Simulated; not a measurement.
## Errors in the atomisation enthalpy at 298 K

6 molecules with two or more fluorines; the atomisation enthalpy at 298 K in kJ/mol, computed less measured. Shapes, held fixed at every level: PBE0-D4/def2-TZVP. Thermal terms are harmonic and unscaled (PBE0-D4/def2-TZVP); the spin-orbit lowering of the free atoms is taken from their spectra. Programs: an electronic-structure code. Measured values: Active Thermochemical Tables, CRC Handbook of Chemistry and Physics, NIST-JANAF tables.

Levels: A = HF/def2-SVP; B = PBE0-D4/def2-TZVPP; C = wB97X-V/def2-TZVPP.

```
                      molecule  from tabulated heats      A    B    C
  BClF2 (chlorodifluoroborane)                  1736   -390   +6   -2
       BF3 (boron trifluoride)                  1944   -437  -14  -15
       SOF2 (thionyl fluoride)                  1229   -773  +27  +42
CHClF2 (difluorochloromethane)                  1698   -569  +13   +6
       CHF3 (trifluoromethane)                  1869   -589   +3   +4
  C4F8 (octafluorocyclobutane)                  5045  -1705  +91  +59
```

Sum up the errors.


```
             level                    kind  mean error  mean absolute error  worst case
       HF/def2-SVP            Hartree–Fock      -743.8                743.8        C4F8
PBE0-D4/def2-TZVPP           global hybrid       +21.0                 25.7        C4F8
wB97X-V/def2-TZVPP  range-separated hybrid       +15.7                 21.3        C4F8
```

On this set wB97X-V/def2-TZVPP has the smallest mean absolute error and HF/def2-SVP the largest. HF/def2-SVP is too low in 6 of 6; PBE0-D4/def2-TZVPP is too high in 5 of 6; wB97X-V/def2-TZVPP is too high in 4 of 6. The heats of C4F8 (octafluorocyclobutane) come from older tables and can be uncertain by 10 kJ/mol or more. Heats of the atoms come from ATcT where it has them, that of boron, 570 kJ/mol, from recent work. The levels differ in basis as well as in method. The tabulated values of BClF2, SOF2 are in doubt (older tables, estimates, or at odds with other calculations) and kept here. Over the 4 molecules whose values aren't doubted the mean absolute errors are A 825.0; B 30.2; C 21.0. Hartree–Fock lacks correlation and underbinds. The set is small.

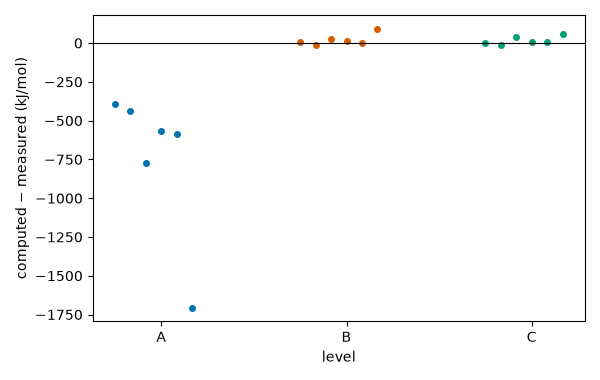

Errors of each level, one point a molecule.

Run times: 24 timed runs behind this (inputs of 4 to 12 atoms) took 0.35 to 86 s of wall time each (median 1.9 s), on 2 to 4 threads of various AMD EPYC, Arm Neoverse and Intel Xeon processors (where recorded), plus one NVIDIA H100 GPU for 4 of the runs. For example: PBE0-D4/def2-TZVPP single point (6 runs), 0.35 to 6.5 s each on 2 to 4 threads, plus one NVIDIA H100 GPU for one of the runs; PBE0-D4/def2-TZVP vibrational analysis (6 runs), 5.5 to 86 s each on 2 to 4 threads, plus one NVIDIA H100 GPU for one of the runs. The times give a sense of scale, and aren't a controlled comparison. Some hosts and some GPUs were shared, so the times are rough. The program was a development build.
